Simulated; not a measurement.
## AgGeF3 (model cell, started as cubic perovskite with Ge in the octahedra), mode at Γ of 189.9i cm⁻¹, pattern of space group no. 160: energy from the parent against largest atomic shift, fitted and tested on a withheld row

System: AgGeF3 (model cell, started as cubic perovskite with Ge in the octahedra), mode at Γ of 189.9i cm⁻¹, pattern of space group no. 160, 1 Ag, 1 Ge and 3 F in the cell. Cell as run: a = 4.264, b = 4.264, c = 4.264 Å, angles 90.0, 90.0, 90.0°, 5 atoms. From the study “AgGeF3 (model cell, started as cubic perovskite with Ge in the octahedra): following an unstable mode”.

Method: DFT PBEsol, scalar-relativistic, plane waves, PAW; PAW set soft_1. Settings shared by all rows: cutoff 420 eV. Each path keeps the symmetry of its pattern, so a lower phase may lie along a pattern not tried. The starting cell was built on a prototype and not taken from a measurement, so the phase need not exist.

Computed values, one withheld:

| largest atomic shift (Å) | energy from the parent (meV/atom) |
| --- | --- |
| 0 | 0.00 |
| 0.04 | -1.24 |
| 0.08 | -4.64 |
| 0.14 | ? |
| 0.22 | -14.11 |
| 0.32 | 24.47 |

Q: What energy from the parent should the row at largest atomic shift = 0.14 Å hold? Fit a suitable law to the other rows.

**Law.** Measured from the parent, where it is zero, the energy is expanded in even powers of the amplitude, as for a mode whose two signs are alike. In symbols, E = c2 u² + c4 u⁴ + c6 u⁶, with energy from the parent in meV/atom.

**Fit.** Least squares on 4 rows gives c2 = -792.598, c4 = 10602.5 and c6 = -5163.01.

| largest atomic shift (Å) | computed | fit | computed − fit |
| --- | --- | --- | --- |
| 0.04 | -1.24 | -1.241 | 0.001 |
| 0.08 | -4.64 | -4.640 | 0.000 |
| 0.22 | -14.11 | -14.110 | 0.000 |
| 0.32 | 24.47 | 24.469 | 0.001 |

The quadratic term is negative, so the parent is unstable along this mode; the fit's minimum lies at u = 0.196 Å, 15.1 meV/atom down.

**Prediction.** At largest atomic shift = 0.14 Å the law predicts -11.501 meV/atom. The computed value is -11.44 meV/atom, 0.061 above the prediction (0.5 % of it). The row lies between fitted rows, so this is an interpolation.

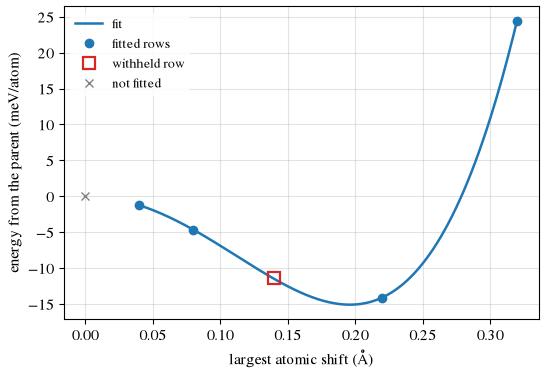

The rows, the fitted law and the withheld row.

Wall times in the study that this comes from, which may hold more runs than are used here (PBEsol, AgGeF3, 5 atoms, cutoff 420 eV), all on 4 threads of Arm Neoverse V2, shared host:

| run | k-mesh | q-mesh | runs | wall time |
| --- | --- | --- | --- | --- |
| SCF | 4×4×4 | – | 1 | 0.77 s |
| cell relaxation | 8×8×8 | – | 3 | 3.2 s to 3 min each |
| DFPT phonons | 8×8×8 | – | 1 | 40 s |
| DFPT phonons | 8×8×8 | 4×4×4 | 1 | 16 min |
| SCF | 8×8×8 | – | 12 | 1.5 to 6.5 s each |
| cell relaxation | 6×6×6 | – | 1 | 14 s |
| DFPT phonons | 6×6×6 | – | 1 | 2 min |

[Hosts, paths, dates, database ids (printed as entryN), source tags and the programs' standing remarks are cut or masked in the printed files.]
